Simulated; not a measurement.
**LuSb: the band gap up the ladder of functionals**

The gap of rocksalt LuSb is computed at one geometry with PBE, r2SCAN, HSE06.

The runs shown are made with an electronic-structure code. PAW datasets, plane waves. Computed at 0 K without zero-point motion; spin polarisation is off.

**1. The system as given**

The cell was relaxed beforehand with r2SCAN.

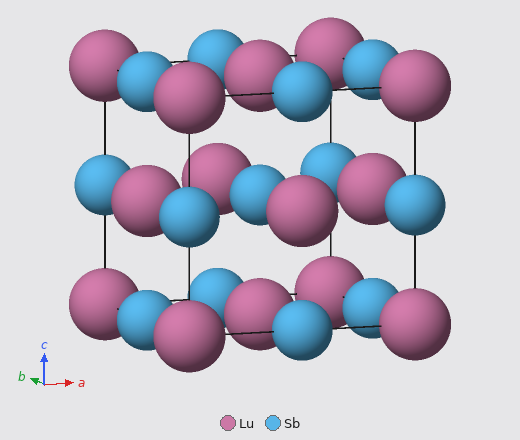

View slightly off an axis; lutetium pink, antimony blue. The conventional cell is drawn.

Structure file:

Space group Fm-3m (No. 225). a = 6.079 Å, b = 6.079 Å, c = 6.079 Å, α = 90.00°, β = 90.00°, γ = 90.00°
```csv
atom,site,symmetry,x,y,z
Lu,4a,m-3m,0.0000,0.0000,0.0000
Sb,4b,m-3m,0.5000,0.0000,0.0000
```

**2. PBE bands along the symmetry lines**

Contents of input.yaml:

```yaml
crystal:
  lattice:
    - [0.0, 3.0394228761, 3.0394228761]
    - [3.0394228761, 0.0, 3.0394228761]
    - [3.0394228761, 3.0394228761, 0.0]
  atoms:
    - { symbol: Lu, position: [0.0, 0.0, 0.0] }
    - { symbol: Sb, position: [0.5, 0.5, 0.5] }
kpoints:
  mp_grid: { grid: [8, 8, 8] }
  band_path:
    path:
      - [[0.0, 0.0, 0.0], [0.5, 6.077049615025e-35, 0.5], [0.625, 0.25, 0.625]]
      - [[0.375, 0.375, 0.75], [0.0, 0.0, 0.0], [0.5, 0.5, 0.5], [0.5, 0.25, 0.75], [0.5, 6.077049615025e-35, 0.5]]
    npoints: 10
hamiltonian:
  xc: pbe
scf:
  occupations: { method: fermi_dirac, width: 0.02 }
  n_extra_bands: 4
output:
  forces: true
  stress: true
  eigenvalues: true
  write_density: true
  write_potential: true
  elf: true
  volumetric_format: npy
```

Run with:

```bash
$ dft run input.yaml --threads 4 --pin off --max-ram 7372MiB --backend cpu --events-out ev --progress --plain --runs-dir out
```

The program printed:

```text
Warning: RAYON_NUM_THREADS=4 ignored (pool sized by the plan → 4); use --threads N
scf.n_extra_bands = 4 over 20 filled bands (N_el = 40.0): the run solves 24 bands
Engine: dft, aarch64-unknown-linux-gnu
Pseudopotentials: kind: paw
Pseudopotential: Lu, paw, valence charge 25, recommended cutoff 420 eV (normal), Lu.paw
Pseudopotential: Sb, paw, valence charge 15, recommended cutoff 420 eV (normal), Sb.paw
Functional definition: PBE
  parameter kappa = 0.804
  parameter beta = 0.06672455060314922
  exchange = pbe_x(kappa = kappa, mu = beta*pi^2/3)
  correlation = pbe_c(beta = beta)
Crystal: 2 atoms, lattice volume = 56.157 Å³
Basis set: ecut = 420 eV, 1067 PW (Γ), exchange–correlation on 60×60×60 points (8 copies of the dense FFT grid, shifted against one another)
Bands: 24, of which v1, the nominal top of the filled ones, is band 20 counted from 1 (19 counted from 0)
Symmetry: 48 space group operations
Space group: Fm-3m (ITA 225), of the structure as read, at distance tolerance 3.8e-5 Å
k-points: 29 of 512
Non-local potential: Lu, projectors of the file, l = 0: 3, l = 1: 2, l = 2: 2, l = 3: 3
Non-local potential: Sb, projectors of the file, l = 0: 2, l = 1: 2, l = 2: 2, l = 3: 2
PAW form: soft (Blöchl's): semilocal exchange-correlation on the pseudo side does not see the compensation charge
PAW one-centre angular grid: Lu, 590 points (default); XC on 64 Gauss nodes
PAW one-centre angular grid: Sb, 590 points (default); XC on 64 Gauss nodes
Initial density: superposition of atomic densities (neutral atoms: chi_scale 0, normalization atom), corrected by the library's trained network
Initial wavefunctions: pseudopotential atomic-orbital guess
Functional: x = pbe(κ = 0.804, μ = 0.2195149727645171), c = pbe(β = 0.06672455060314922)
SCF iter   1: F=—  HF=-21218.905968 eV  |F-HF|=—  |Δ(HF+E_count)|=         —  Δρ=8.92e-4  dr2=2.92e-4  ethr=1.77e-3  ⟨swp⟩=5.8  Hψ=3377  notcnv=0
preconditioner: auto → none  [insulator: Δε(μ)=0.244 eV  Ē_g=17.339 eV  σ=0.020 eV  W_gap=0.54  n_scr=14 (ndim 8)  ℏωp=30.5 eV  f_vac=0.000  D(μ)=0.67/eV (n_scr^D=0)  ε∞_Penn≈4.1]
SCF iter   2: F=—  HF=-21218.903436 eV  |F-HF|=—  |Δ(HF+E_count)|=   2.53e-3  Δρ=6.81e-4  dr2=1.61e-4  ethr=7.31e-7  ⟨swp⟩=3.9  Hψ=2424  notcnv=0  defer=1
SCF iter   3: F=—  HF=-21218.903260 eV  |F-HF|=—  |Δ(HF+E_count)|=   1.75e-4  Δρ=3.99e-4  dr2=4.65e-5  ethr=4.04e-7  ⟨swp⟩=2.8  Hψ=1400  notcnv=0  defer=1
SCF iter   4: F=—  HF=-21218.903303 eV  |F-HF|=—  |Δ(HF+E_count)|=   4.32e-5  Δρ=1.59e-4  dr2=7.57e-6  ethr=1.16e-7  ⟨swp⟩=2.0  Hψ=1079  notcnv=0  defer=1
SCF iter   5: F=—  HF=-21218.903312 eV  |F-HF|=—  |Δ(HF+E_count)|=   8.05e-6  Δρ=5.33e-5  dr2=1.29e-6  ethr=1.89e-8  ⟨swp⟩=2.5  Hψ=1309  notcnv=0  defer=1
SCF iter   6: F=-21218.903312 eV  HF=-21218.903312 eV  |F-HF|=4.87e-8  |Δ(HF+E_count)|=   3.62e-7  Δρ=4.60e-6  dr2=4.56e-9  ethr=2.50e-10  ⟨swp⟩=11.8  Hψ=7493  notcnv=0
SCF 1 converged in 6 iterations: F = -21218.903312 eV  dr2 = 4.56e-9
NSCF: frozen V_eff on 62 k-points
SCF converged after 6 iterations
Free energy (F): -21218.903312 eV
Harris-Foulkes:  -21218.903312 eV  (|F-HF|=4.87e-8)
Internal energy: -21218.902497 eV  (E = F + TS)
E sigma→0 (E₀):  -21218.902904 eV
Entropy (-TS):   -0.000815 eV (-0.407 meV/atom)
Fermi energy:    12.352047 eV
--- Per-component energies (eV) ---
  E_band       = -169.125208
  E_kinetic    = 626.392248
  E_local      = -8550.219895  (includes V_loc(G=0)·N_el)
  E_nonlocal   = 939.551185
  E_hartree    = 3657.469019
  E_xc         = -357.387014
  E_vxc        = -355.684443  (∫ρ·V_xc dr)
  E_paw        = -11950.904968  (= ΣΔE_a)
  E_vpaw       = -144.106786  (= ΣTr[D̂ρ^β])
  E_aug_tail   = 0.000034  (compensation charges beyond the density's cutoff)
  E_ewald      = -5583.803105
  E_smearing   = -0.000815  (= −TS)
  E_closure    = -0.000000  (closes the sum)
  Σ components = -21218.903312   (vs F -21218.903312, Δ=0.00e0)
--- Forces (eV/Å), atoms counted from 1 ---
  atom   1  Lu    -0.00000000    -0.00000000     0.00000000
  atom   2  Sb     0.00000000    -0.00000000    -0.00000000
  max |Σ_I F_I| component: 8.20e-29 eV/Å
--- Stress (GPa, compression-positive) ---
        0.479351      -0.000000       0.000000
        0.000000       0.479351      -0.000000
        0.000000       0.000000       0.479351
  P = ⅓ Tr σ = 0.4794 GPa (4.794 kbar)
--- Band table (eV; the first three rows and the last of 29) ---
  k-point 0: bands = ["-44.2197", "-15.7271", "-15.7271", "-15.6924", "-15.6924", "-15.6924", "-14.8779", "-14.8779", "-14.8779", "1.9818", "7.0075", "7.0075", "7.0075", "7.0203", "7.0484", "7.0484", "7.0484", "13.1968", "13.1968", "13.1968", "13.5984", "13.5984", "13.5984", "14.3123"]
  k-point 1: bands = ["-44.2196", "-15.7363", "-15.7363", "-15.6931", "-15.6920", "-15.6920", "-14.8857", "-14.8681", "-14.8681", "2.1618", "7.0061", "7.0121", "7.0121", "7.0221", "7.0458", "7.0458", "7.0485", "11.6275", "12.2825", "12.2825", "13.8869", "13.8869", "14.0460", "15.3849"]
  k-point 2: bands = ["-44.2191", "-15.7580", "-15.7580", "-15.6950", "-15.6907", "-15.6907", "-14.9043", "-14.8451", "-14.8451", "2.6629", "7.0051", "7.0240", "7.0240", "7.0265", "7.0399", "7.0399", "7.0489", "9.7435", "11.3426", "11.3426", "14.2427", "14.4264", "14.4264", "17.0270"]
  k-point 28: bands = ["-44.2183", "-15.7664", "-15.7262", "-15.6918", "-15.6918", "-15.6853", "-14.9114", "-14.9114", "-14.8529", "3.7140", "7.0203", "7.0283", "7.0283", "7.0377", "7.0377", "7.0380", "7.0559", "9.6285", "9.6285", "9.6924", "14.6985", "14.9285", "14.9285", "16.4179"]
```

It took 1.5 s on 4 threads of Arm Neoverse V2, shared host; peak memory 0.37 GiB.

Band energies at the special points (eV, zero at the top of v, the last band that the electrons fill by count):

| point | v−1 | v | c | c+1 |
| --- | --- | --- | --- | --- |
| Γ | 0.00 | 0.00 | 0.40 | 0.40 |
| X | -1.73 | -1.73 | -1.29 | 0.81 |
| U | -3.88 | -2.26 | 0.07 | 2.40 |
| K | -3.88 | -2.26 | 0.07 | 2.40 |
| L | -2.66 | -2.66 | 2.32 | 2.44 |
| W | -3.57 | -3.50 | 1.50 | 1.73 |

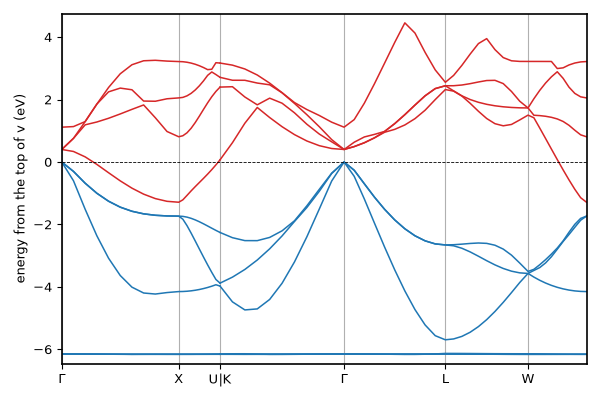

PBE bands near the gap: v and below blue, c and above red.

PBE: no gap; the band counted as the lowest empty one dips 1.29 eV below the top of the last filled one.

Axes a, b and c in the maps are those of this run's conventional cell (a, b, c = 6.079, 6.079, 6.079 Å).

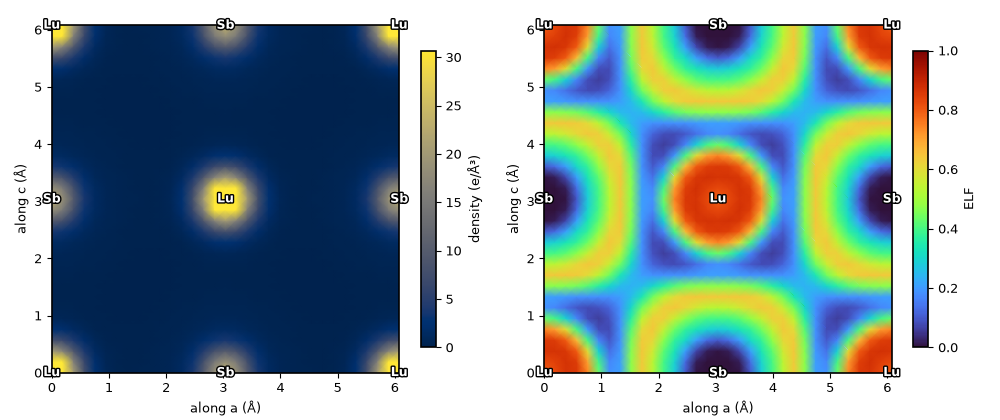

Density (left) and ELF (right) in a lattice plane of the grid's cell (edges 6.08 and 6.08 Å, at 0.000 of the third edge), which holds Lu and Sb. Only atoms in the plane are labelled; the density scale stops at 30.68 e/Å³. Both are smooth fields of the valence electrons: close to the nuclei they are not physical.

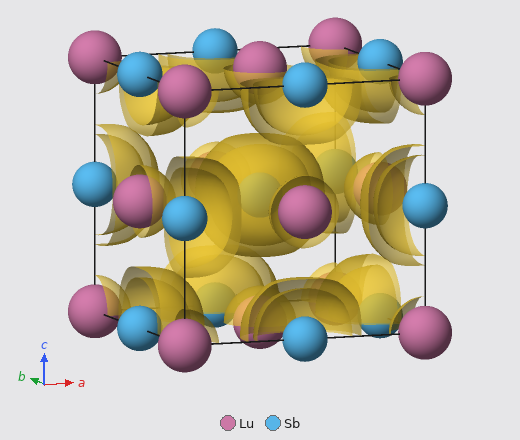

Surface of ELF = 0.58, drawn in one cell.

Maxima of ELF outside the ion cores: 0.64 on the Sb–Lu line, 1.4 Å from Sb; 0.64 beside Sb, off the lines to its neighbours, 1.4 Å from Sb.

**3. r2SCAN**

The levels are read at the listed k-points alone.

Contents of input.yaml:

```yaml
crystal:
  lattice:
    - [0.0, 3.0394228761, 3.0394228761]
    - [3.0394228761, 0.0, 3.0394228761]
    - [3.0394228761, 3.0394228761, 0.0]
  atoms:
    - { symbol: Lu, position: [0.0, 0.0, 0.0] }
    - { symbol: Sb, position: [0.5, 0.5, 0.5] }
kpoints:
  mp_grid: { grid: [8, 8, 8] }
  band_path:
    path:
      - [0.0, 0.0, 0.0]
      - [0.5, 0.0, 0.5]
      - [0.625, 0.25, 0.625]
      - [0.375, 0.375, 0.75]
      - [0.5, 0.5, 0.5]
      - [0.5, 0.25, 0.75]
    npoints: 1
hamiltonian:
  xc: r2scan
scf:
  occupations: { method: fermi_dirac, width: 0.02 }
  n_extra_bands: 4
output:
  forces: true
  stress: true
  eigenvalues: true
```

Run with:

```bash
$ dft run input.yaml --threads 4 --pin off --max-ram 7372MiB --backend cpu --events-out ev --progress --plain --runs-dir out
```

The program printed, cut to the lines that bear on the results:

```text
Warning: RAYON_NUM_THREADS=4 ignored (pool sized by the plan → 4); use --threads N
scf.n_extra_bands = 4 over 20 filled bands (N_el = 40.0): the run solves 24 bands
[...]
[... 1 set-up line as earlier in the session ...]
Pseudopotential: Lu, paw, valence charge 25, recommended cutoff 500 eV (meta_gga), Lu.paw
Pseudopotential: Sb, paw, valence charge 15, recommended cutoff 500 eV (meta_gga), Sb.paw
Functional definition: r2SCAN
[...]
Crystal: 2 atoms, lattice volume = 56.157 Å³
Basis set: ecut = 500 eV, 1411 PW (Γ), exchange–correlation on 128×128×128 points (64 copies of the dense FFT grid, shifted against one another)
Bands: 24, of which v1, the nominal top of the filled ones, is band 20 counted from 1 (19 counted from 0)
[... 2 set-up lines as earlier in the session ...]
k-points: 29 of 512
[...]
SCF iter   1: F=—  HF=-21245.264792 eV  |F-HF|=—  |Δ(HF+E_count)|=         —  Δρ=7.17e-3  dr2=1.96e-2  dr2_τ=1.32e-2  ethr=1.77e-3  ⟨swp⟩=5.8  Hψ=3049  notcnv=0
[...]
SCF iter   7: F=-21245.268359 eV  HF=-21245.268359 eV  |F-HF|=3.41e-9  |Δ(HF+E_count)|=   3.57e-8  Δρ=2.81e-6  dr2=1.12e-9  dr2_τ=3.06e-10  ethr=1.48e-10  ⟨swp⟩=5.7  Hψ=3173  notcnv=0
[...]
NSCF: frozen V_eff on 6 k-points
SCF converged after 7 iterations
Free energy (F): -21245.268359 eV
[...]
E sigma→0 (E₀):  -21245.267896 eV
Entropy (-TS):   -0.000926 eV (-0.463 meV/atom)
Fermi energy:    12.253341 eV
[...]
--- Forces (eV/Å), atoms counted from 1 ---
  atom   1  Lu    -0.00000000     0.00000000     0.00000000
  atom   2  Sb     0.00000000    -0.00000000    -0.00000000
[...]
--- Stress (GPa, compression-positive) ---
       -0.110852       0.000000       0.000000
        0.000000      -0.110852      -0.000000
        0.000000      -0.000000      -0.110852
  P = ⅓ Tr σ = -0.1109 GPa (-1.109 kbar)
--- Band table (eV; the first three rows and the last of 29) ---
[... band rows left out ...]
[...]
```

Run time: 2.6 s. Hardware: 4 threads of Arm Neoverse V2, shared host; peak memory 0.51 GiB.

Band energies at the special points (eV, zero at the top of v, the last band that the electrons fill by count):

| point | v−1 | v | c | c+1 |
| --- | --- | --- | --- | --- |
| Γ | 0.00 | 0.00 | 0.70 | 0.70 |
| X | -1.81 | -1.81 | -1.02 | 1.32 |
| U | -3.99 | -2.34 | 0.42 | 2.78 |
| K | -3.99 | -2.34 | 0.42 | 2.78 |
| L | -2.72 | -2.72 | 2.81 | 2.84 |
| W | -3.65 | -3.54 | 1.87 | 2.08 |

At the r2SCAN level the bands overlap by 1.02 eV: a metal.

**4. Single point with HSE06**

Contents of input.yaml:

```yaml
crystal:
  lattice:
    - [0.0, 3.0394228761, 3.0394228761]
    - [3.0394228761, 0.0, 3.0394228761]
    - [3.0394228761, 3.0394228761, 0.0]
  atoms:
    - { symbol: Lu, position: [0.0, 0.0, 0.0] }
    - { symbol: Sb, position: [0.5, 0.5, 0.5] }
kpoints:
  mp_grid: { grid: [6, 6, 6] }
hamiltonian:
  xc: hse06
scf:
  occupations: { method: fermi_dirac, width: 0.02 }
  n_extra_bands: 4
output:
  forces: true
  stress: true
  eigenvalues: true
  write_density: true
  write_potential: true
  elf: true
  volumetric_format: npy
```

Run with:

```bash
$ dft run input.yaml --threads 4 --pin off --max-ram 7372MiB --backend cpu --events-out ev --progress --plain --runs-dir out
```

The program printed, cut to the lines that bear on the results:

```text
Warning: output.stress: scf.convergence.dr2_threshold = 1e-7 eV (the SCF's general default) is looser than the 2e-10 eV advised for a printed stress (1e-10 eV for each atom of the cell: 2). What an SCF threshold leaves in a stress goes as its square root, and in the free energy as the [...]
Warning: output.stress: scf.exx.energy_threshold = 1e-6 eV is looser than the 2e-8 eV advised for a stress under a hybrid functional (1e-8 eV for each atom of the cell: 2). Every SCF of the exchange loop can meet its threshold on dr2 while the loop round them stops early: no threshold on [...]
Warning: RAYON_NUM_THREADS=4 ignored (pool sized by the plan → 4); use --threads N
scf.n_extra_bands = 4 over 20 filled bands (N_el = 40.0): the run solves 24 bands
[...]
[... 3 set-up lines as earlier in the session ...]
Functional definition: HSE06
[...]
Crystal: 2 atoms, lattice volume = 56.157 Å³
Basis set: ecut = 420 eV, 1067 PW (Γ), exchange–correlation on 60×60×60 points (8 copies of the dense FFT grid, shifted against one another)
[...]
Frozen-core exchange: fock
[...]
SCF iter   2: F=-21223.323295 eV  HF=-21223.323295 eV  |F-HF|=9.09e-11  |Δ(HF+E_count)|=   1.69e-9  Δρ=8.75e-7  dr2=3.80e-10  ethr=6.03e-12  ⟨swp⟩=4.6  Hψ=1228  notcnv=0
[...]
hybrid outer 3: dexx = +1.211e-9 eV, tail = 1.02e-9 eV, Δε = 2.22e-4 eV (about 4.80e-5 eV left of the loop's levels), ΔF = 2.73e-29 eV/Å (tail 1.59e-29)
hybrid SCF converged: 3 outer / 14 inner (+7 warm-up), last move |dexx| = 1.21e-9 eV, tail = 1.02e-9 eV
Stability not checked: this state was not tested for a lower state beside it, because the functional holds exact exchange (a hybrid, or Hartree-Fock), whose exchange loop this test does not read (fock_operator; see scf.lower_state_search)
Free energy (F): -21223.323295 eV
Frozen-core exchange: fock
[...]
E sigma→0 (E₀):  -21223.323294 eV
Entropy (-TS):   -0.000002 eV (-0.001 meV/atom)
Fermi energy:    12.202304 eV
[...]
--- Forces (eV/Å), atoms counted from 1 ---
  atom   1  Lu    -0.00000000     0.00000000     0.00000000
  atom   2  Sb     0.00000000    -0.00000000    -0.00000000
[...]
--- Stress (GPa, compression-positive) ---
        0.523316       0.000000      -0.000000
        0.000000       0.523316      -0.000000
        0.000000      -0.000000       0.523316
  P = ⅓ Tr σ = 0.5233 GPa (5.233 kbar)
--- Band table (eV; the first three rows and the last of 16) ---
[... band rows left out ...]
[...]
```

It took 23 s on 4 threads of Arm Neoverse V2, shared host; peak memory 1.9 GiB.

HSE06: no gap; the band counted as the lowest empty one dips 0.97 eV below the top of the last filled one among the points of the k mesh.

**5. All levels side by side**

| level | gap (eV) | kind | from PBE (eV) |
| --- | --- | --- | --- |
| PBE | -1.29 | overlap | 0 |
| r2SCAN | -1.02 | overlap | +0.27 |
| HSE06 | -0.97 | overlap, mesh only | +0.32 |

Meshes: PBE 8×8×8, r2SCAN 8×8×8, HSE06 6×6×6. Gaps marked «mesh only» don't see the path that PBE's does.

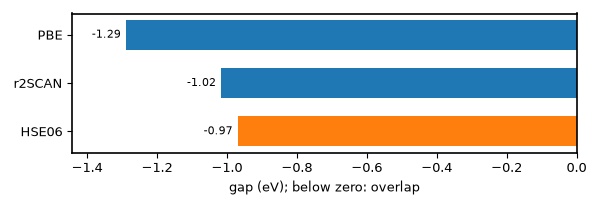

The gap by level: semilocal functionals blue, hybrids orange.

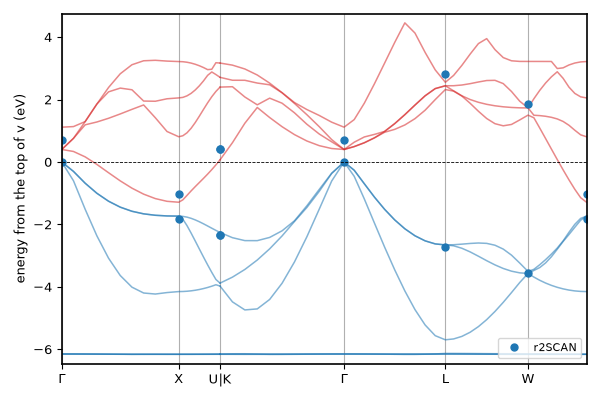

Bands v and c of other levels at the special points, laid over the PBE bands; each set has its own valence top at zero.

In words: Every level leaves the bands touching or overlapping. Spin-orbit coupling is left out, though the cell holds Lu (Z = 71); in an element this heavy it can shift bands and gaps by tenths of an eV.
